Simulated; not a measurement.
# Single-point calculation of Mn

The run: single-point calculation of Mn (P6/mmm, 3 atoms in the cell). Method and program: DFT, PBE, all-electron datasets made for the crystal.

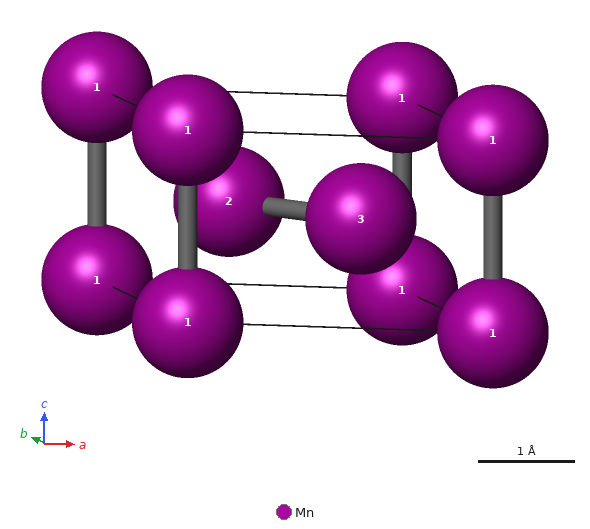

Fig. 1: The structure (ball-and-stick view of the cell of the calculation, seen slightly off an axis; atoms are numbered from 1 in the order of the input).

### Input file
```yaml
crystal:
  lattice:
    - [3.2696836318, 0.0, 0.0]
    - [-1.634841816, 2.8316290875, 0.0]
    - [0.0, 0.0, 2.0255553286]
  atoms:
    - { symbol: Mn, position: [0.0, 0.0, 0.0], spin: 3.0 }
    - { symbol: Mn, position: [0.3333333333, 0.6666666667, 0.5], spin: 3.0 }
    - { symbol: Mn, position: [0.6666666667, 0.3333333333, 0.5], spin: 3.0 }
magnetization:
  spin_polarized: true
kpoints:
  mp_grid: { grid: [9, 9, 12] }
scf:
  occupations: { method: fermi_dirac, width: 0.05 }
  max_iter: 60
hamiltonian:
  xc: pbe
  pseudopotentials: { kind: all_electron, datasets: crystal }
output:
  forces: true
  Stress: true
  eigenvalues: true
```

Launched with:
```bash
dft run input.yaml --threads 2 --pin off --max-ram 6144MiB --backend cpu --events-out ev --progress --plain --runs-dir out
```

### What the program printed
```
Error: YAML parse error: error: line 22 column 3: unknown field `Stress`, expected one of write_density, write_potential, write_potential_components, volumetric_format, write_bands, fatbands, populations, hubbard, elf, band_densities, bader, dos, optics, efg, charged_corrections, wannier, polarization, topological_invariants, transmission, current_voltage, crpa, pair_interaction, rpa_energy, embedding, core_levels, xc_energy_on_converged_density, boltztrap, local_orbitals, orbitals, eigenstates, states_by_energy, atomic_orbital_hamiltonian, active_space, given_orbital_levels, support_matrices, forces, stress, cutoff_correction, eigenvalues, band_residual_tolerance, publish_guard_bands
  --> <input>:22:3
   |
20 | output:
21 |   forces: true
22 |   Stress: true
   |   ^ unknown field `Stress`, expected one of write_density, write_potential, write_potential_components, volumetric_format, write_bands, fatbands, populations, hubbard, elf, band_densities, bader, dos, optics, efg, charged_corrections, wannier, polarization, topological_invariants, transmission, current_voltage, crpa, pair_interaction, rpa_energy, embedding, core_levels, xc_energy_on_converged_density, boltztrap, local_orbitals, orbitals, eigenstates, states_by_energy, atomic_orbital_hamiltonian, active_space, given_orbital_levels, support_matrices, forces, stress, cutoff_correction, eigenvalues, band_residual_tolerance, publish_guard_bands
23 |   eigenvalues: true
   |
```

### What the run reported

```json
{"quantity": "outcome", "value": "refused by the program"}
{"quantity": "space group (tolerance 0.01 Å)", "value": "P6/mmm (191)"}
{"quantity": "hardware", "value": "2 threads of Arm Neoverse V1, 24 GiB of memory available, shared host"}
```

### Diagnosis

A setting was made wrong on purpose: a misspelt key (`output.stress`). The program refused the input: “YAML parse error: error: line 22 column 3: unknown field `Stress`, expected one of write_density, write_potential, write_potential_components, volumetric_format, write_bands, fatbands, populations, hubbard, elf, band_densities, bader, dos, optics, efg, charged_corrections, wannier, polarization, …”

The run behind this (3 atoms in its input) lasted 0.02 s of wall time on 2 threads of Arm Neoverse V1. The machine was shared with other jobs. The program was a development build.
